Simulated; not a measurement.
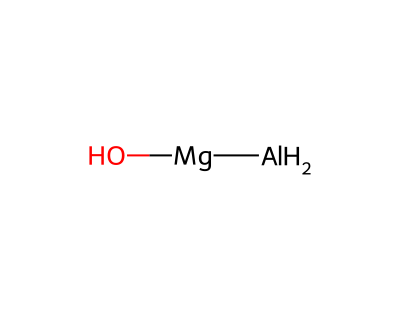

Question: Transcribe the drawing into SMILES.

Answer: [OH][Mg][AlH2]

Question: What is the molecular formula?

Answer: AlH3MgO.

More results for the same structure follow; atom numbers are the same in all pictures, views and colours differ. The geometry was computed by an optimisation with PBE0-D4/def2-TZVP. No frequency run is at hand to confirm it as a minimum.

Shape

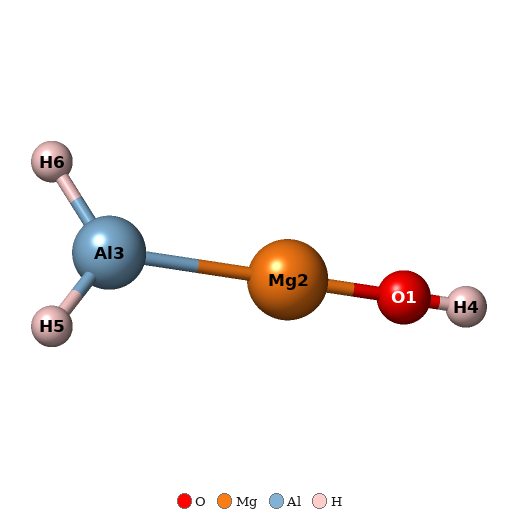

No frequency run is at hand to confirm it as a minimum.

Estimate the angles Mg2–O1–H4, O1–Mg2–Al3, Mg2–Al3–H5, H5–Al3–H6.

```csv
angle,degrees
Mg2–O1–H4,179.9
O1–Mg2–Al3,180.0
Mg2–Al3–H5,123.0
H5–Al3–H6,114.1
```

Electronic properties

No frequency run is at hand to confirm it as a minimum. Properties computed with RKS PBE0-D4/def2-TZVPP.

Question: What is the HOMO energy (Kohn–Sham orbital)?

Answer: −6.63 eV.

Question: Give the HOMO–LUMO gap at this level.

Answer: 4.38 eV.

Dipole moment

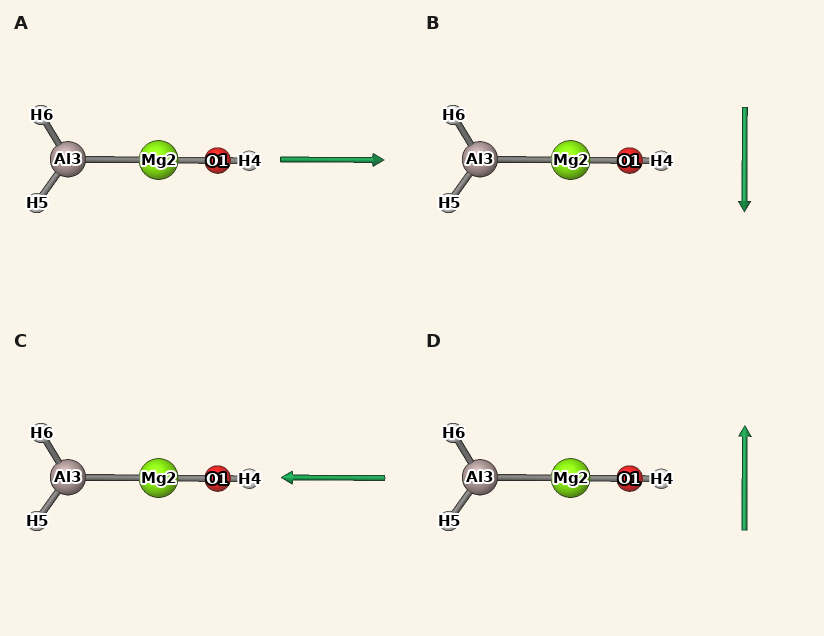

The same molecule four times, each with an arrow. No frequency run is at hand to confirm it as a minimum. Method: RKS PBE0-D4/def2-TZVP.

Question: Which arrow points along the dipole moment, from the negative to the positive end?

Answer: A. The dipole moment is 0.65 D; it points from the side of H5, H6 to the side of H4 (the outermost atoms at the two ends).

Charges

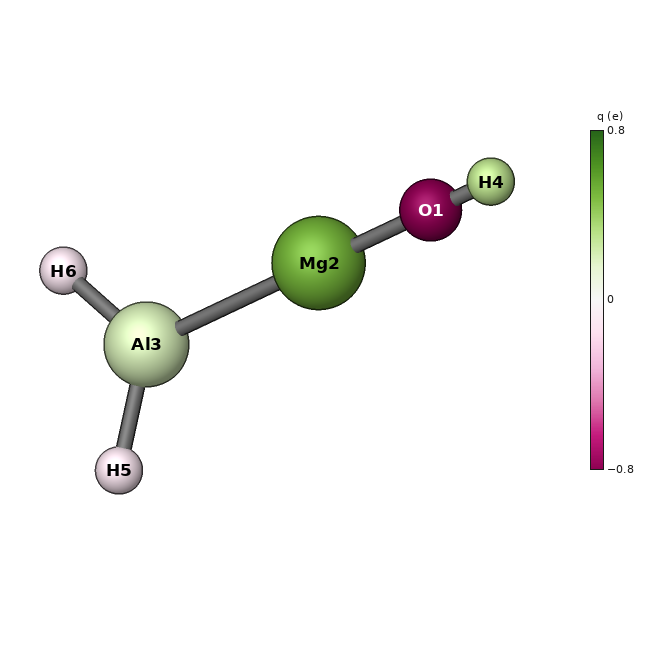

Atoms are coloured by their Mulliken charges. No frequency run is at hand to confirm it as a minimum. Method: RKS PBE0-D4/def2-TZVP.

Question: Which atom carries the highest charge (most positive or least negative)?

Answer: Mg2 (0.51 e).

Question: And the lowest?

Answer: O1 (−0.80 e).

List the Mulliken charges.

```
atom  value (e)
  O1      −0.80
 Mg2       0.51
 Al3       0.21
  H4       0.29
  H5      −0.11
  H6      −0.11
```

Mulliken values depend strongly on the basis set and can even reverse the polarity of a bond.

Wall-clock times with 6 atoms in the input: PBE0-D4/def2-TZVPP, 1.7 s; PBE0-D4/def2-TZVP relaxation, 13 s. They ran on 2 threads of Arm Neoverse V1. Launch command: `dft run in.yaml --threads 2 --pin off --events-out ev --progress --plain --max-ram 4352MiB`. This isn't a like-for-like benchmark. The hosts were shared, so the times are rough. The program was a development build.
